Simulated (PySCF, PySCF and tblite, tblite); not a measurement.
# C4H7FO2S: a path driven as ring inversion, and NMR exchange, part 2 of 2

PySCF and tblite. Atoms count from 0.

## 8. Shieldings, saddle of leg 1: BHandHLYP/pcSseg-1

What the job is given:

```
{"job": {"kind": "nmr", "xc": "BHandHLYP", "basis": "pcSseg-1", "pop": false}, "charge": 0, "multiplicity": 1}
O      1.435584    -2.296187     0.020994
S      0.792025    -1.134670    -0.518867
O      0.841192    -0.920488    -1.932097
C      1.299945     0.367342     0.371266
C      0.115355     1.303282     0.196998
C     -1.198171     0.511712    -0.028049
C     -0.952018    -0.975908     0.089654
F     -1.796079    -1.703850    -0.686247
H      2.221248     0.756378    -0.046887
H      1.456535     0.058256     1.400318
H      0.289998     1.943583    -0.667067
H      0.016553     1.948748     1.070604
H     -1.970837     0.838492     0.668470
H     -1.563515     0.686522    -1.041460
H     -0.987817    -1.383212     1.102371
```

Standard output:

```text
coarse grid: 13568 points
cycle   1  E = -804.4228966544  dE =  2.147e+00  |g| = 1.202e+00  |ddm| = 3.681e+00
cycle   2  E = -804.1179229082  dE =  3.050e-01  |g| = 1.799e+00  |ddm| = 2.327e+00
cycle   3  E = -804.6928142801  dE = -5.749e-01  |g| = 8.665e-02  |ddm| = 1.458e+00
cycle   4  E = -804.6941013651  dE = -1.287e-03  |g| = 5.072e-02  |ddm| = 1.139e-01
cycle   5  E = -804.6946573969  dE = -5.560e-04  |g| = 6.771e-03  |ddm| = 4.277e-02
cycle   6  E = -804.6946657493  dE = -8.352e-06  |g| = 2.966e-03  |ddm| = 7.948e-03
final grid: 128208 points
cycle   7  E = -804.7513766003  dE = -1.654e-05  |g| = 3.952e-03  |ddm| = 1.474e-02
cycle   8  E = -804.7513749354  dE =  1.665e-06  |g| = 5.054e-03  |ddm| = 6.362e-03
cycle   9  E = -804.7513796617  dE = -4.726e-06  |g| = 5.055e-04  |ddm| = 3.842e-03
cycle  10  E = -804.7513797085  dE = -4.683e-08  |g| = 1.834e-04  |ddm| = 5.248e-04
cycle  11  E = -804.7513797171  dE = -8.557e-09  |g| = 4.435e-05  |ddm| = 2.034e-04
cycle  12  E = -804.7513797175  dE = -4.318e-10  |g| = 2.466e-05  |ddm| = 5.975e-05
converged SCF energy = -804.7513797175

GIAO shielding tensors (ppm)
atom      isotropic    diamagn.    paramagn.     s11        s22        s33       span
  0 O      136.062     397.074    -261.012     77.007    100.190    230.989    153.982
  1 S      174.536    1049.881    -875.345     59.898    163.078    300.633    240.735
  2 O      161.649     399.870    -238.221    103.326    145.761    235.861    132.535
  3 C      136.816     256.258    -119.442    111.746    123.209    175.493     63.747
  4 C      172.365     247.614     -75.249    159.220    176.992    180.884     21.664
  5 C      161.133     248.809     -87.676    138.450    167.153    177.796     39.346
  6 C       82.137     249.860    -167.723     58.309     76.118    111.983     53.674
  7 F      406.632     470.218     -63.586    368.374    413.389    438.132     69.757
  8 H       29.048      29.940      -0.893     25.923     27.200     34.020      8.096
  9 H       29.472      31.848      -2.376     25.710     28.185     34.521      8.811
 10 H       29.613      30.376      -0.763     25.154     27.292     36.393     11.239
 11 H       30.030      30.011       0.019     24.827     27.648     37.616     12.789
 12 H       29.509      29.663      -0.153     24.725     27.752     36.050     11.325
 13 H       29.464      30.351      -0.887     25.890     27.834     34.668      8.777
 14 H       26.686      30.939      -4.253     24.259     27.196     28.602      4.342
```

It took 39 s on 1 thread of Arm Neoverse N1, shared host; peak memory 0.84 GiB.

Key values: HOMO -9.48 eV, LUMO 1.20 eV; dipole 6.15 D.

## 9. Shieldings, end: BHandHLYP/pcSseg-1

What the job is given:

```
{"job": {"kind": "nmr", "xc": "BHandHLYP", "basis": "pcSseg-1", "pop": false}, "charge": 0, "multiplicity": 1}
O      1.129614    -1.824391     1.098245
S      0.792247    -1.233079    -0.165482
O      1.207569    -1.903953    -1.358565
C      1.300696     0.519301    -0.152850
C      0.132307     1.145553     0.574272
C     -1.148996     0.610288    -0.073654
C     -1.047276    -0.899455    -0.150296
F     -1.598133    -1.391058    -1.291550
H      1.391650     0.847044    -1.183717
H      2.245518     0.607501     0.370431
H      0.154435     2.234614     0.525822
H      0.167081     0.841260     1.622134
H     -2.030100     0.927143     0.485238
H     -1.234324     0.992900    -1.093628
H     -1.471657    -1.440625     0.696851
```

Standard output:

```text
coarse grid: 13568 points
cycle   1  E = -804.4297623085  dE =  2.147e+00  |g| = 1.201e+00  |ddm| = 3.675e+00
cycle   2  E = -804.1242788561  dE =  3.055e-01  |g| = 1.798e+00  |ddm| = 2.260e+00
cycle   3  E = -804.6990018775  dE = -5.747e-01  |g| = 9.601e-02  |ddm| = 1.416e+00
cycle   4  E = -804.7004313556  dE = -1.429e-03  |g| = 6.036e-02  |ddm| = 1.238e-01
cycle   5  E = -804.7011361790  dE = -7.048e-04  |g| = 1.277e-02  |ddm| = 4.700e-02
cycle   6  E = -804.7011612445  dE = -2.507e-05  |g| = 5.467e-03  |ddm| = 1.303e-02
cycle   7  E = -804.7011668657  dE = -5.621e-06  |g| = 1.104e-03  |ddm| = 4.671e-03
final grid: 128208 points
cycle   8  E = -804.7566614565  dE = -1.782e-05  |g| = 3.252e-03  |ddm| = 1.358e-02
cycle   9  E = -804.7566609259  dE =  5.306e-07  |g| = 3.761e-03  |ddm| = 5.049e-03
cycle  10  E = -804.7566637518  dE = -2.826e-06  |g| = 4.592e-04  |ddm| = 2.874e-03
cycle  11  E = -804.7566637850  dE = -3.321e-08  |g| = 1.785e-04  |ddm| = 4.282e-04
cycle  12  E = -804.7566637921  dE = -7.086e-09  |g| = 3.695e-05  |ddm| = 1.750e-04
cycle  13  E = -804.7566637924  dE = -2.710e-10  |g| = 1.772e-05  |ddm| = 4.482e-05
converged SCF energy = -804.7566637924

GIAO shielding tensors (ppm)
atom      isotropic    diamagn.    paramagn.     s11        s22        s33       span
  0 O      140.192     400.595    -260.402    101.022    139.569    179.986     78.963
  1 S      163.680    1049.661    -885.981     52.453    168.814    269.773    217.320
  2 O      121.075     396.601    -275.525     58.514    111.026    193.687    135.173
  3 C      131.442     255.369    -123.927    107.273    121.893    165.159     57.886
  4 C      167.122     249.400     -82.278    156.849    170.624    173.891     17.041
  5 C      153.094     249.018     -95.923    135.900    158.175    165.208     29.309
  6 C       81.689     250.301    -168.612     64.987     67.548    112.533     47.545
  7 F      378.843     471.380     -92.537    357.600    377.677    401.253     43.654
  8 H       29.463      31.477      -2.014     26.067     27.795     34.528      8.461
  9 H       28.984      29.956      -0.972     26.206     26.959     33.787      7.581
 10 H       29.933      29.921       0.012     25.050     27.007     37.743     12.693
 11 H       30.151      31.542      -1.392     26.372     27.639     36.440     10.067
 12 H       29.191      29.592      -0.401     24.785     27.017     35.773     10.988
 13 H       29.993      30.772      -0.778     26.087     28.444     35.449      9.362
 14 H       26.854      30.208      -3.354     23.987     27.211     29.364      5.377
```

Wall time 38 s (1 thread of Arm Neoverse N1, shared host); peak memory 0.84 GiB.

In short: HOMO -9.48 eV, LUMO 1.36 eV; dipole 5.89 D.

## 10. Kinetics and line shapes

What the job is given:

```
{"job": {"smiles": "O=S1(=O)CCCC1F", "charge": 0, "mult": 1, "motion": "ring", "what": "5-membered ring", "atoms": [1, 3, 4, 5, 6], "ring": [1, 3, 4, 5, 6], "study": "path", "level": {"kind": "nmr", "xc": "BHandHLYP", "basis": "pcSseg-1"}, "fields": [60, 270, 600], "first": 2, "seed": 411, "kind": "path"}, "charge": 0, "multiplicity": 1}
O      1.031572    -2.056050     0.930422
S      0.833700    -1.205721    -0.210057
O      1.414189    -1.605694    -1.454803
C      1.295001     0.514133     0.225685
C      0.013115     1.289709     0.005020
C     -1.152607     0.383076     0.420819
C     -0.997466    -0.899830    -0.358503
F     -1.318901    -0.728072    -1.670649
H      2.112279     0.821229    -0.416490
H      1.604501     0.495135     1.266150
H     -0.093376     1.535185    -1.053331
H      0.001285     2.218022     0.576762
H     -1.093348     0.150617     1.484544
H     -2.111368     0.858363     0.208942
H     -1.542990    -1.762113     0.023578
```

Standard output:

```text
stationary points (kcal/mol above the start)
  n  kind          group   xTB      DFT    lowest mode
  0  minimum      C1       0.00     0.00      51.9
  1  saddle       C1       4.68     4.51    -111.1
  2  minimum      C1       0.61     1.17      43.7

GFN2-xTB energies: T/K, barrier G, reaction G (kcal/mol), k forward, k back (1/s)
 150.00     4.69     0.61   4.56e+05   3.52e+06
 200.00     4.74     0.61   2.73e+07   1.26e+08
 250.00     4.81     0.61   3.24e+08    1.1e+09
 298.15     4.89     0.60   1.61e+09   4.48e+09
 350.00     4.99     0.60   5.58e+09   1.33e+10
 400.00     5.10     0.60   1.37e+10   2.91e+10
 500.00     5.35     0.60    4.8e+10   8.77e+10

BHandHLYP/pcSseg-1 + D3(BJ) energies: T/K, barrier G, reaction G (kcal/mol), k forward, k back (1/s)
 150.00     4.52     1.17   8.12e+05   4.12e+07
 200.00     4.57     1.17   4.21e+07   7.97e+08
 250.00     4.64     1.17   4.58e+08    4.8e+09
 298.15     4.72     1.17   2.16e+09   1.54e+10
 350.00     4.82     1.16   7.15e+09   3.81e+10
 400.00     4.93     1.16    1.7e+10   7.32e+10
 500.00     5.17     1.16   5.71e+10   1.84e+11
```

Barriers by level (kcal/mol; entropies in cal/(mol K)). Zero-point and thermal terms come from xTB in every row. ΔG‡ leaves symmetry out; the rate counts one path; effective ΔG‡, where given, is the barrier that would give that rate by Eyring's equation alone:

| level | ΔE‡ | with zero-point | ΔH‡ | ΔS‡ | ΔG‡ (298 K) | ΔE of reaction | k at 298 K (1/s) | effective ΔG‡ |
| --- | --- | --- | --- | --- | --- | --- | --- | --- |
| GFN2-xTB | 4.68 | 4.63 | 4.26 | -2.1 | 4.89 | 0.61 | 1.6e+09 | 4.89 |
| BHandHLYP/pcSseg-1 + D3(BJ) | 4.51 | 4.45 | 4.09 | -2.1 | 4.72 | 1.17 | 2.2e+09 | 4.72 |

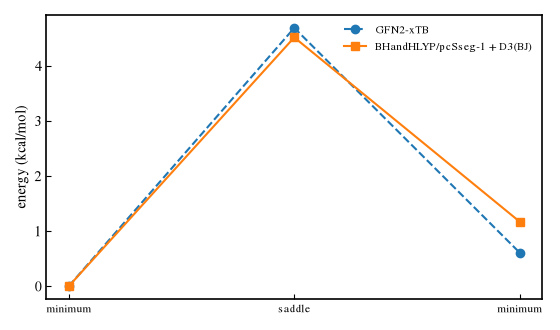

The xTB stationary points, at both levels.

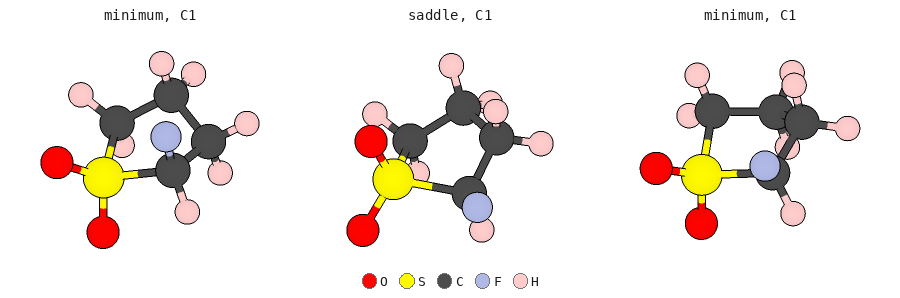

The stationary points in order.

Sites that the driver pairs across this motion, and where their lines would merge (no couplings; faster rotations or exchange between molecules can average them sooner):

| nucleus | sites: shielding (ppm) | proton frequency (MHz) | spread (Hz) | coalescence (K) | lines at 298 K |
| --- | --- | --- | --- | --- | --- |
| 19F | F7: 386.3; F7 (end): 378.8 | 600 | 4189 | not given | – |
| 17O | O0: 120.9; O0 (end): 140.2 | 600 | 1568 | not given | – |
| 17O | O2: 130.9; O2 (end): 121.1 | 600 | 801 | not given | – |
| 1H | H12: 30.09; H12 (end): 29.19 | 600 | 542 | not given | – |
| 13C | C4: 164.6; C4 (end): 167.1 | 600 | 386 | not given | – |
| 1H | H8: 28.87; H8 (end): 29.46 | 600 | 356 | not given | – |
| 13C | C3: 129.1; C3 (end): 131.4 | 600 | 354 | not given | – |
| 13C | C6: 83.8; C6 (end): 81.7 | 600 | 323 | not given | – |

A dash: the driver gave no coalescence for this row (it judged the minor form too scarce).

Rows that set an atom against itself at the end compare its shielding in the two forms.

Lines of quadrupolar nuclei are broad, so their coalescence could hardly be seen.

## 11. Results

What follows sums up all 2 parts.

```
                             quantity                             value
barrier (BHandHLYP/pcSseg-1 + D3(BJ))  ΔE‡ 4.5, ΔG‡(298 K) 4.7 kcal/mol
                   barrier (GFN2-xTB)                  ΔE‡ 4.7 kcal/mol
                        rate at 298 K                       2.2e+09 s⁻¹
                      end of the path       1.2 kcal/mol from the start
```

DFT puts the top 4.5 kcal/mol above the start (xTB: 4.7); the rate from the DFT barrier is 2.2e+09 s⁻¹ at 298 K. An error of 1.4 kcal/mol changes that rate tenfold.
